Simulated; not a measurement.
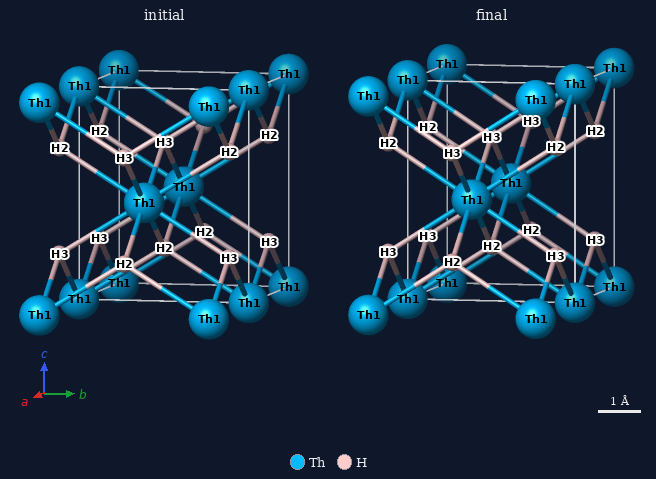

The structure of crystalline ThH₂ (built on the ThH2 type) (coarse preliminary run) before (left) and after (right) a relaxation, at one scale.

The picture is a ball-and-stick view of the conventional cell (2 times the calculation's cell), repeated 2 × 1 × 1 with one cell outlined, seen from a free direction. Lengths and directions refer to the drawn axes.

These are results of DFT PBE, scalar-relativistic, plane waves, PAW, not measurements. Set-up: plane-wave cutoff 420 eV; k-point mesh 6 × 6 × 6; occupations gaussian; smearing width 0.05 eV; no spin polarisation; cell relaxed at fixed volume; force threshold 0.04 eV/Å; at most 40 steps.

### Describe what moved and what it gained.

The energy falls by 3.8 meV per atom in 1 accepted move (2 points after the start). All forces vanish by symmetry, so only the cell relaxes. Pressure: −8.73 GPa at the start and −8.44 GPa at the end. The SCF was repeated once at an unchanged geometry on a basis and grid sized afresh for the cell, which shifted the energy by less than 0.05 meV per atom at most. The atoms keep their places relative to the cell (all moves are under 0.005 Å). The drawn cell changes at constant volume: a = b 4.207 → 4.149 Å (−1.4 %), c 5.161 → 5.304 Å (+2.8 %). Among the contacts that change: Th1–H2 2.467 → 2.462 Å. Among the angles between lasting bonds that change: Th1–H2–Th1 116.9° → 114.8°. The space group stays I4/mmm (No. 139). Cost: 2.5 s on 4 threads of Arm Neoverse N1, with other jobs on the host, peak memory 0.33 GiB.
